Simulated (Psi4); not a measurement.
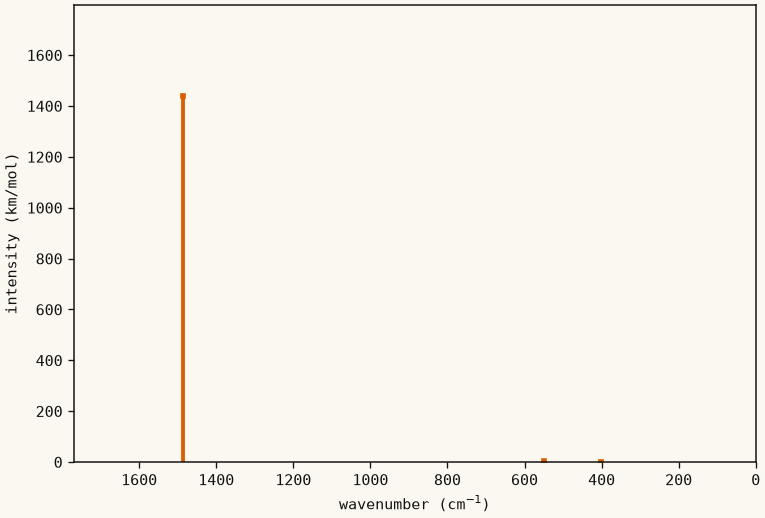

Unscaled harmonic wavenumbers and double-harmonic intensities, HF/6-31G(d,p) in Psi4, at a geometry relaxed at this level, isolated molecule. Modes within 2 cm⁻¹ of each other count as one line, with their intensities summed.

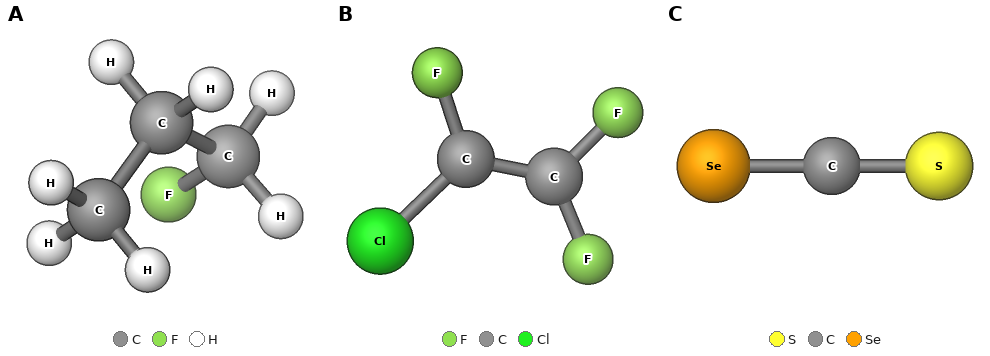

Whose IR spectrum is this? Choose among the lettered structures.

Answer. Structure C, CSSe, SMILES S=C=[Se]. It has its most intense lines at 1485.4 cm⁻¹.

Known limits of this run: double-zeta basis; Hartree-Fock puts harmonic wavenumbers well above measured bands, often by about a tenth and by far more where static correlation matters.

Timing: 3 timed runs behind this needed 51 to 58 s of wall time each, on one thread of Intel Xeon 6975P-C (Granite Rapids) or Intel Xeon Platinum 8259CL (Skylake/Cascade Lake). Shared hosts.
